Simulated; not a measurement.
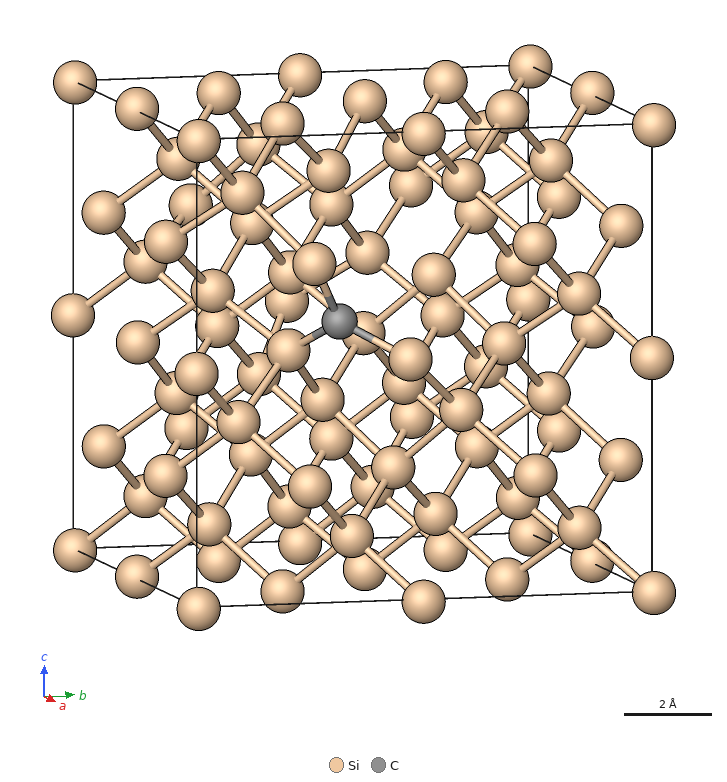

*The structure as given in the input (ball-and-stick view of the cell of the calculation, seen slightly off an axis).*

Si62C: nudged elastic band (part 1 of 5)

The run: nudged elastic band of Si62C (defect cell, 63 atoms in the cell). Method and program: DFT PBEsol, scalar-relativistic, plane waves, PAW, PAW set soft_1, no spin polarisation.

It belongs to a series of runs on one base structure; here: band between the two ends.

Log:
```
Warning: neb: disabling space-group detection — the band's intermediate images generally break the endpoint symmetry, so no spatial operation reduces the k-mesh or symmetrises the density, except that a semilocal band can use its path's symmetry ahead of convergence; time reversal is kept, so that k and −k are solved as one point where they differ and the mesh holds both, and exact exchange and, on two spinor components, a DFT+U term hold to it where the run has them: on two components no moment then forms, and a state that bears one, which a typed moment (crystal.atoms[].spin; refused beside efield: under a hybrid functional) reaches, can lie lower, under hf by electronvolts; crystal.symmetry.detect: false (a key that needs symmetry detection or time reversal refuses this as the deck is read) with time_reversal: false beside it drops time reversal too
Warning: [file] the record states the generating functional pbe (its physics header spells it `PBE`), which answers neither for hamiltonian.xc's functional nor for the pbesol family's — results may be inconsistent (PPs are generated against a specific XC)
Warning: [file] the record states the generating functional pbe (its physics header spells it `PBE`), which answers neither for hamiltonian.xc's functional nor for the pbesol family's — results may be inconsistent (PPs are generated against a specific XC)
Engine: dft, aarch64-unknown-linux-gnu
Pseudopotentials: kind: paw
Pseudopotential: Si, paw, valence charge 4, recommended cutoff 420 eV (normal), [file]
Pseudopotential: C, paw, valence charge 4, recommended cutoff 420 eV (normal), [file]
Functional definition: PBEsol
  exchange = pbesol_x
  correlation = pbesol_c
parallel-image band execution: 4 concurrent image workers
NEB image 0
Crystal: 63 atoms, lattice volume = 1280.824 Å³
Basis set: ecut = 420 eV, 25173 PW (Γ), exchange–correlation on 150×150×150 points (8 copies of the dense FFT grid, shifted against one another)
Bands: 189, of which v1, the nominal top of the filled ones, is band 126 counted from 1 (125 counted from 0)
Symmetry: 1 space group operations
k-points: 1
Non-local potential: Si, projectors of the file, l = 0: 2, l = 1: 2, l = 2: 1
Non-local potential: C, projectors of the file, l = 0: 2, l = 1: 2, l = 2: 1
PAW form: soft (Blöchl's): semilocal exchange-correlation on the pseudo side does not see the compensation charge
PAW frozen core: Si, regenerated for the run's functional, and the local potential with it (the file was generated under x = pbe(κ = 0.804, μ = 0.2195149727645171), c = pbe(β = 0.06672455060314922))
PAW frozen core: C, regenerated for the run's functional, and the local potential with it (the file was generated under x = pbe(κ = 0.804, μ = 0.2195149727645171), c = pbe(β = 0.06672455060314922))
PAW one-centre angular grid: Si, 110 points (default); XC on 64 Gauss nodes
PAW one-centre angular grid: C, 110 points (default); XC on 64 Gauss nodes
Initial density: superposition of atomic densities (chi_scale 0.1, normalization cell, long waves kept (reshape's long-wave potential 0.19 eV rms))
Initial wavefunctions: pseudopotential atomic-orbital guess
Functional: x = pbesol(κ = 0.804, μ = 0.12345679012345678), c = pbesol(β = 0.046)
SCF iter   1: F=—  HF=-38777.111102 eV  |F-HF|=—  |Δ(HF+E_count)|=         —  Δρ=4.83e-2  dr2=3.10e1  ethr=3.10e-3  ⟨swp⟩=7.0  Hψ=991  notcnv=0  defer=28
preconditioner: auto → Resta (q_TF=auto, 2.081 Å⁻¹)  ε∞=5.3  [insulator: Δε(μ)=0.651 eV  Ē_g=7.976 eV  σ=0.020 eV  W_gap=1.00  n_scr=178 (ndim 8)  ℏωp=16.5 eV  f_vac=0.000  D(μ)=0.00/eV (n_scr^D=0)  ε∞_Penn≈5.3]
SCF iter   2: F=—  HF=-38771.105895 eV  |F-HF|=—  |Δ(HF+E_count)|=    6.01e0  Δρ=2.66e-2  dr2=9.10e0  ethr=3.10e-3  ⟨swp⟩=3.0  Hψ=364  notcnv=0  defer=44
SCF iter   3: F=—  HF=-38768.629574 eV  |F-HF|=—  |Δ(HF+E_count)|=    2.48e0  Δρ=2.60e-3  dr2=1.53e-1  ethr=3.10e-3  ⟨swp⟩=2.0  Hψ=231  notcnv=0  defer=44
SCF iter   4: F=—  HF=-38768.658091 eV  |F-HF|=—  |Δ(HF+E_count)|=   2.85e-2  Δρ=8.31e-4  dr2=1.65e-2  ethr=6.07e-5  ⟨swp⟩=2.0  Hψ=288  notcnv=0  defer=45
SCF iter   5: F=—  HF=-38768.664810 eV  |F-HF|=—  |Δ(HF+E_count)|=   6.72e-3  Δρ=2.92e-4  dr2=2.91e-3  ethr=6.55e-6  ⟨swp⟩=2.0  Hψ=221  notcnv=0  defer=45
SCF iter   6: F=—  HF=-38768.665520 eV  |F-HF|=—  |Δ(HF+E_count)|=   7.10e-4  Δρ=5.04e-5  dr2=8.40e-5  ethr=1.15e-6  ⟨swp⟩=2.0  Hψ=214  notcnv=0  defer=45
SCF iter   7: F=—  HF=-38768.665000 eV  |F-HF|=—  |Δ(HF+E_count)|=   5.20e-4  Δρ=1.22e-5  dr2=5.56e-6  ethr=3.33e-8  ⟨swp⟩=2.0  Hψ=315  notcnv=0  defer=45
SCF iter   8: F=—  HF=-38768.665002 eV  |F-HF|=—  |Δ(HF+E_count)|=   2.16e-6  Δρ=3.52e-6  dr2=4.22e-7  ethr=2.21e-9  ⟨swp⟩=2.0  Hψ=272  notcnv=0  defer=45
SCF iter   9: F=-38768.665002 eV  HF=-38768.665002 eV  |F-HF|=3.10e-9  |Δ(HF+E_count)|=   2.31e-7  Δρ=1.15e-6  dr2=3.55e-8  ethr=3.97e-11  ⟨swp⟩=5.0  Hψ=603  notcnv=0
SCF 1 converged in 9 iterations: F = -38768.665002 eV  dr2 = 3.55e-8
  greatest PAW one-centre occupation: 0.642 electrons in one spin orbital (limit 2), on the Si atom at site 41 (counted from 0), in its partial waves of l = 0
NSCF: frozen V_eff on 1 k-points
NEB image 7
SCF iter   1: F=—  HF=-38777.122045 eV  |F-HF|=—  |Δ(HF+E_count)|=         —  Δρ=4.83e-2  dr2=3.10e1  ethr=3.10e-3  ⟨swp⟩=7.0  Hψ=990  notcnv=0  defer=27
preconditioner: auto → Resta (q_TF=auto, 2.081 Å⁻¹)  ε∞=5.3  [insulator: Δε(μ)=0.654 eV  Ē_g=7.976 eV  σ=0.020 eV  W_gap=1.00  n_scr=178 (ndim 8)  ℏωp=16.5 eV  f_vac=0.000  D(μ)=0.00/eV (n_scr^D=0)  ε∞_Penn≈5.3]
SCF iter   2: F=—  HF=-38771.025624 eV  |F-HF|=—  |Δ(HF+E_count)|=    6.10e0  Δρ=2.63e-2  dr2=9.00e0  ethr=3.10e-3  ⟨swp⟩=3.0  Hψ=378  notcnv=0  defer=46
SCF iter   3: F=—  HF=-38768.693797 eV  |F-HF|=—  |Δ(HF+E_count)|=    2.33e0  Δρ=4.93e-3  dr2=5.16e-1  ethr=3.10e-3  ⟨swp⟩=3.0  Hψ=278  notcnv=0  defer=46
SCF iter   4: F=—  HF=-38768.654399 eV  |F-HF|=—  |Δ(HF+E_count)|=   3.94e-2  Δρ=9.80e-4  dr2=2.15e-2  ethr=2.05e-4  ⟨swp⟩=3.0  Hψ=241  notcnv=0  defer=46
SCF iter   5: F=—  HF=-38768.663163 eV  |F-HF|=—  |Δ(HF+E_count)|=   8.76e-3  Δρ=3.44e-4  dr2=3.83e-3  ethr=8.51e-6  ⟨swp⟩=2.0  Hψ=339  notcnv=0  defer=46
SCF iter   6: F=—  HF=-38768.664005 eV  |F-HF|=—  |Δ(HF+E_count)|=   8.41e-4  Δρ=6.79e-5  dr2=1.27e-4  ethr=1.52e-6  ⟨swp⟩=2.0  Hψ=210  notcnv=0  defer=46
SCF iter   7: F=—  HF=-38768.664058 eV  |F-HF|=—  |Δ(HF+E_count)|=   5.32e-5  Δρ=1.30e-5  dr2=4.95e-6  ethr=5.03e-8  ⟨swp⟩=2.0  Hψ=269  notcnv=0  defer=46
SCF iter   8: F=—  HF=-38768.663452 eV  |F-HF|=—  |Δ(HF+E_count)|=   6.06e-4  Δρ=3.81e-6  dr2=4.04e-7  ethr=1.97e-9  ⟨swp⟩=2.0  Hψ=271  notcnv=0  defer=46
SCF iter   9: F=-38768.663452 eV  HF=-38768.663452 eV  |F-HF|=8.37e-10  |Δ(HF+E_count)|=   2.25e-7  Δρ=1.01e-6  dr2=4.09e-8  ethr=3.97e-11  ⟨swp⟩=5.0  Hψ=603  notcnv=0
SCF 2 converged in 9 iterations: F = -38768.663452 eV  dr2 = 4.09e-8
  greatest PAW one-centre occupation: 0.642 electrons in one spin orbital (limit 2), on the Si atom at site 51 (counted from 0), in its partial waves of l = 0
NSCF: frozen V_eff on 1 k-points
NEB end point (image 0): max|allowed force component| = 8.514e-3 eV/Å (the criterion of neb.relax_end_points is 1.000e-2)
NEB end point (image 7): max|allowed force component| = 2.573e-2 eV/Å (the criterion of neb.relax_end_points is 1.000e-2)
NEB image 1
SCF iter   1: F=—  HF=-38776.008859 eV  |F-HF|=—  |Δ(HF+E_count)|=         —  Δρ=4.76e-2  dr2=2.95e1  ethr=3.10e-3  ⟨swp⟩=7.0  Hψ=991  notcnv=0  defer=29
preconditioner: auto → Resta (q_TF=auto, 2.081 Å⁻¹)  ε∞=5.3  [insulator: Δε(μ)=0.503 eV  Ē_g=7.943 eV  σ=0.020 eV  W_gap=1.00  n_scr=178 (ndim 8)  ℏωp=16.5 eV  f_vac=0.000  D(μ)=0.00/eV (n_scr^D=0)  ε∞_Penn≈5.3]
[...]
  greatest PAW one-centre occupation: 0.647 electrons in one spin orbital (limit 2), on the C atom at site 23 (counted from 0), in its partial waves of l = 0
NEB image 2
preconditioner: auto → Resta (q_TF=auto, 2.081 Å⁻¹)  ε∞=5.3  [insulator: Δε(μ)=0.558 eV  Ē_g=7.904 eV  σ=0.020 eV  W_gap=1.00  n_scr=178 (ndim 8)  ℏωp=16.5 eV  f_vac=0.000  D(μ)=0.00/eV (n_scr^D=0)  ε∞_Penn≈5.3]
  greatest PAW one-centre occupation: 0.717 electrons in one spin orbital (limit 2), on the C atom at site 23 (counted from 0), in its partial waves of l = 0
NEB image 3
preconditioner: auto → Resta (q_TF=auto, 2.081 Å⁻¹)  ε∞=5.4  [insulator: Δε(μ)=0.676 eV  Ē_g=7.875 eV  σ=0.020 eV  W_gap=1.00  n_scr=178 (ndim 8)  ℏωp=16.5 eV  f_vac=0.000  D(μ)=0.00/eV (n_scr^D=0)  ε∞_Penn≈5.4]
  greatest PAW one-centre occupation: 0.754 electrons in one spin orbital (limit 2), on the C atom at site 23 (counted from 0), in its partial waves of l = 0
NEB image 4
preconditioner: auto → Resta (q_TF=auto, 2.081 Å⁻¹)  ε∞=5.4  [insulator: Δε(μ)=0.674 eV  Ē_g=7.876 eV  σ=0.020 eV  W_gap=1.00  n_scr=178 (ndim 8)  ℏωp=16.5 eV  f_vac=0.000  D(μ)=0.00/eV (n_scr^D=0)  ε∞_Penn≈5.4]
NEB image 5
preconditioner: auto → Resta (q_TF=auto, 2.081 Å⁻¹)  ε∞=5.3  [insulator: Δε(μ)=0.556 eV  Ē_g=7.906 eV  σ=0.020 eV  W_gap=1.00  n_scr=178 (ndim 8)  ℏωp=16.5 eV  f_vac=0.000  D(μ)=0.00/eV (n_scr^D=0)  ε∞_Penn≈5.3]
  greatest PAW one-centre occupation: 0.716 electrons in one spin orbital (limit 2), on the C atom at site 23 (counted from 0), in its partial waves of l = 0
NEB image 6
preconditioner: auto → Resta (q_TF=auto, 2.081 Å⁻¹)  ε∞=5.3  [insulator: Δε(μ)=0.507 eV  Ē_g=7.944 eV  σ=0.020 eV  W_gap=1.00  n_scr=178 (ndim 8)  ℏωp=16.5 eV  f_vac=0.000  D(μ)=0.00/eV (n_scr^D=0)  ε∞_Penn≈5.3]
  greatest PAW one-centre occupation: 0.646 electrons in one spin orbital (limit 2), on the C atom at site 23 (counted from 0), in its partial waves of l = 0
NEB iter   1: max|band force component| = 1.409e0 eV/Å  barrier→ = 4.4199 eV  barrier← = 4.4184 eV  CI = image 3  Δτ_max = 0.2000 Å  (68 SCF iters)
NEB image 1
Initial density: handed on by an earlier stage of this run
Initial wavefunctions: those handed on with the density
preconditioner: auto → Resta (q_TF=auto, 2.081 Å⁻¹)  ε∞=5.6  [insulator: Δε(μ)=0.170 eV  Ē_g=7.713 eV  σ=0.020 eV  W_gap=0.97  n_scr=178 (ndim 8)  ℏωp=16.5 eV  f_vac=0.000  D(μ)=3.64/eV (n_scr^D=6)  ε∞_Penn≈5.6]
  greatest PAW one-centre occupation: 0.643 electrons in one spin orbital (limit 2), on the Si atom at site 41 (counted from 0), in its partial waves of l = 0
NEB image 2
preconditioner: auto → Resta (q_TF=auto, 2.081 Å⁻¹)  ε∞=5.6  [insulator: Δε(μ)=0.311 eV  Ē_g=7.671 eV  σ=0.020 eV  W_gap=1.00  n_scr=178 (ndim 8)  ℏωp=16.5 eV  f_vac=0.000  D(μ)=0.11/eV (n_scr^D=0)  ε∞_Penn≈5.6]
  greatest PAW one-centre occupation: 0.712 electrons in one spin orbital (limit 2), on the C atom at site 23 (counted from 0), in its partial waves of l = 0
NEB image 3
preconditioner: auto → Resta (q_TF=auto, 2.081 Å⁻¹)  ε∞=5.7  [insulator: Δε(μ)=0.457 eV  Ē_g=7.637 eV  σ=0.020 eV  W_gap=1.00  n_scr=178 (ndim 8)  ℏωp=16.5 eV  f_vac=0.000  D(μ)=0.00/eV (n_scr^D=0)  ε∞_Penn≈5.7]
  greatest PAW one-centre occupation: 0.756 electrons in one spin orbital (limit 2), on the C atom at site 23 (counted from 0), in its partial waves of l = 0
NEB image 4
preconditioner: auto → Resta (q_TF=auto, 2.081 Å⁻¹)  ε∞=5.6  [insulator: Δε(μ)=0.422 eV  Ē_g=7.653 eV  σ=0.020 eV  W_gap=1.00  n_scr=178 (ndim 8)  ℏωp=16.5 eV  f_vac=0.000  D(μ)=0.01/eV (n_scr^D=0)  ε∞_Penn≈5.6]
  greatest PAW one-centre occupation: 0.739 electrons in one spin orbital (limit 2), on the C atom at site 23 (counted from 0), in its partial waves of l = 0
NEB image 5
preconditioner: auto → Resta (q_TF=auto, 2.081 Å⁻¹)  ε∞=5.6  [insulator: Δε(μ)=0.299 eV  Ē_g=7.695 eV  σ=0.020 eV  W_gap=1.00  n_scr=178 (ndim 8)  ℏωp=16.5 eV  f_vac=0.000  D(μ)=0.16/eV (n_scr^D=0)  ε∞_Penn≈5.6]
  greatest PAW one-centre occupation: 0.685 electrons in one spin orbital (limit 2), on the C atom at site 23 (counted from 0), in its partial waves of l = 0
NEB image 6
preconditioner: auto → Resta (q_TF=auto, 2.081 Å⁻¹)  ε∞=5.5  [insulator: Δε(μ)=0.182 eV  Ē_g=7.722 eV  σ=0.020 eV  W_gap=0.98  n_scr=178 (ndim 8)  ℏωp=16.5 eV  f_vac=0.000  D(μ)=2.94/eV (n_scr^D=6)  ε∞_Penn≈5.5]
  greatest PAW one-centre occupation: 0.643 electrons in one spin orbital (limit 2), on the Si atom at site 22 (counted from 0), in its partial waves of l = 0
NEB iter   2: max|band force component| = 6.717e-1 eV/Å  barrier→ = 3.9956 eV  barrier← = 3.9941 eV  CI = image 3  Δτ_max = 0.1308 Å  (43 SCF iters)
[... from here on the SCF iterations and repeated set-up lines of each step are left out, up to the last step ...]
NEB image 1
NEB image 2
NEB image 3
NEB image 4
NEB image 5
NEB image 6
NEB iter   3: max|band force component| = 3.277e-1 eV/Å  barrier→ = 3.9170 eV  barrier← = 3.9154 eV  CI = image 3  Δτ_max = 0.0537 Å  (41 SCF iters)
NEB image 1
NEB image 2
NEB image 3
NEB image 4
NEB image 5
NEB image 6
NEB iter   4: max|band force component| = 1.934e-1 eV/Å  barrier→ = 3.8927 eV  barrier← = 3.8912 eV  CI = image 3  Δτ_max = 0.0370 Å  (36 SCF iters)
NEB image 1
NEB image 2
NEB image 3
NEB image 4
NEB image 5
NEB image 6
NEB iter   5: max|band force component| = 8.771e-2 eV/Å  barrier→ = 3.8861 eV  barrier← = 3.8846 eV  CI = image 3  Δτ_max = 0.2000 Å  (36 SCF iters)
NEB image 1
NEB image 2
NEB image 3
NEB image 4
NEB image 5
NEB image 6
NEB iter   6: max|band force component| = 2.944e-1 eV/Å  barrier→ = 3.8292 eV  barrier← = 3.8277 eV  CI = image 3  Δτ_max = 0.1000 Å  (37 SCF iters)
NEB image 1
NEB image 2
NEB image 3
NEB image 4
NEB image 5
NEB image 6
NEB iter   7: max|band force component| = 3.833e-1 eV/Å  barrier→ = 3.7406 eV  barrier← = 3.7390 eV  CI = image 3  Δτ_max = 0.1993 Å  (37 SCF iters)
NEB image 1
NEB image 2
NEB image 3
NEB image 4
NEB image 5
NEB image 6
NEB iter   8: max|band force component| = 5.557e-1 eV/Å  barrier→ = 3.4246 eV  barrier← = 3.4231 eV  CI = image 3  Δτ_max = 0.1989 Å  (41 SCF iters)
NEB image 1
NEB image 2
NEB image 3
NEB image 4
NEB image 5
NEB image 6
NEB iter   9: max|band force component| = 7.190e-1 eV/Å  barrier→ = 3.1296 eV  barrier← = 3.1281 eV  CI = image 3  Δτ_max = 0.1014 Å  (40 SCF iters)
NEB image 1
NEB image 2
NEB image 3
NEB image 4
NEB image 5
NEB image 6
NEB iter  10: max|band force component| = 1.015e0 eV/Å  barrier→ = 3.0910 eV  barrier← = 3.0895 eV  CI = image 3  Δτ_max = 0.1017 Å  (41 SCF iters)
NEB image 1
NEB image 2
NEB image 3
NEB image 4
NEB image 5
NEB image 6
NEB iter  11: max|band force component| = 9.937e-1 eV/Å  barrier→ = 2.9526 eV  barrier← = 2.9511 eV  CI = image 3  Δτ_max = 0.2000 Å  (43 SCF iters)
NEB image 1
NEB image 2
NEB image 3
NEB image 4
NEB image 5
NEB image 6
NEB iter  12: max|band force component| = 1.095e0 eV/Å  barrier→ = 2.9183 eV  barrier← = 2.9168 eV  CI = image 3  Δτ_max = 0.1017 Å  (43 SCF iters)
NEB image 1
NEB image 2
NEB image 3
NEB image 4
NEB image 5
NEB image 6
NEB iter  13: max|band force component| = 8.510e-1 eV/Å  barrier→ = 2.8527 eV  barrier← = 2.8511 eV  CI = image 3  Δτ_max = 0.2000 Å  (37 SCF iters)
NEB image 1
NEB image 2
NEB image 3
NEB image 4
NEB image 5
NEB image 6
NEB iter  14: max|band force component| = 6.786e-1 eV/Å  barrier→ = 2.8369 eV  barrier← = 2.8353 eV  CI = image 3  Δτ_max = 0.2000 Å  (43 SCF iters)
NEB image 1
NEB image 2
NEB image 3
NEB image 4
NEB image 5
NEB image 6
NEB iter  15: max|band force component| = 7.513e-1 eV/Å  barrier→ = 2.8028 eV  barrier← = 2.8013 eV  CI = image 3  Δτ_max = 0.2000 Å  (39 SCF iters)
NEB image 1
NEB image 2
NEB image 3
NEB image 4
NEB image 5
NEB image 6
NEB iter  16: max|band force component| = 8.062e-1 eV/Å  barrier→ = 2.7922 eV  barrier← = 2.7907 eV  CI = image 3  Δτ_max = 0.1011 Å  (38 SCF iters)
NEB image 1
NEB image 2
NEB image 3
NEB image 4
NEB image 5
NEB image 6
NEB iter  17: max|band force component| = 3.866e-1 eV/Å  barrier→ = 2.7859 eV  barrier← = 2.7844 eV  CI = image 3  Δτ_max = 0.2000 Å  (38 SCF iters)
NEB image 1
NEB image 2
NEB image 3
NEB image 4
NEB image 5
NEB image 6
NEB iter  18: max|band force component| = 3.530e-1 eV/Å  barrier→ = 2.7847 eV  barrier← = 2.7831 eV  CI = image 3  Δτ_max = 0.1770 Å  (38 SCF iters)
NEB image 1
preconditioner: auto → Resta (q_TF=auto, 2.081 Å⁻¹)  ε∞=5.6  [insulator: Δε(μ)=0.170 eV  Ē_g=7.687 eV  σ=0.020 eV  W_gap=0.97  n_scr=178 (ndim 8)  ℏωp=16.5 eV  f_vac=0.000  D(μ)=2.80/eV (n_scr^D=6)  ε∞_Penn≈5.6]
NEB image 2
preconditioner: auto → Resta (q_TF=auto, 2.081 Å⁻¹)  ε∞=5.6  [insulator: Δε(μ)=0.195 eV  Ē_g=7.676 eV  σ=0.020 eV  W_gap=0.98  n_scr=178 (ndim 8)  ℏωp=16.5 eV  f_vac=0.000  D(μ)=1.52/eV (n_scr^D=0)  ε∞_Penn≈5.6]
NEB image 3
preconditioner: auto → Resta (q_TF=auto, 2.081 Å⁻¹)  ε∞=5.7  [insulator: Δε(μ)=0.226 eV  Ē_g=7.628 eV  σ=0.020 eV  W_gap=0.99  n_scr=178 (ndim 8)  ℏωp=16.5 eV  f_vac=0.000  D(μ)=0.69/eV (n_scr^D=0)  ε∞_Penn≈5.7]
NEB image 4
preconditioner: auto → Resta (q_TF=auto, 2.081 Å⁻¹)  ε∞=5.6  [insulator: Δε(μ)=0.195 eV  Ē_g=7.678 eV  σ=0.020 eV  W_gap=0.98  n_scr=178 (ndim 8)  ℏωp=16.5 eV  f_vac=0.000  D(μ)=1.52/eV (n_scr^D=0)  ε∞_Penn≈5.6]
NEB image 5
preconditioner: auto → Resta (q_TF=auto, 2.081 Å⁻¹)  ε∞=5.5  [insulator: Δε(μ)=0.334 eV  Ē_g=7.730 eV  σ=0.020 eV  W_gap=1.00  n_scr=178 (ndim 8)  ℏωp=16.5 eV  f_vac=0.000  D(μ)=0.05/eV (n_scr^D=0)  ε∞_Penn≈5.5]
NEB image 6
preconditioner: auto → Resta (q_TF=auto, 2.081 Å⁻¹)  ε∞=5.6  [insulator: Δε(μ)=0.076 eV  Ē_g=7.690 eV  σ=0.020 eV  W_gap=0.74  n_scr=178 (ndim 8)  ℏωp=16.5 eV  f_vac=0.000  D(μ)=23.39/eV (n_scr^D=122)  ε∞_Penn≈5.6]
  greatest PAW one-centre occupation: 0.656 electrons in one spin orbital (limit 2), on the Si atom at site 22 (counted from 0), in its partial waves of l = 0
NEB iter  19: max|band force component| = 1.768e0 eV/Å  barrier→ = 2.7846 eV  barrier← = 2.7830 eV  CI = image 3  Δτ_max = 0.0862 Å  (38 SCF iters)
```

Time and hardware: the PBEsol path search behind this (63 atoms in its input) took 15 min of wall time on 4 threads of Arm Neoverse V1, with a peak memory of 3.6 GiB. Command: `dft run input.yaml --threads 4 --pin off --max-ram 10240MiB --backend cpu --events-out ev --progress --plain --runs-dir out`. The host was shared with other jobs. The program was a development build.
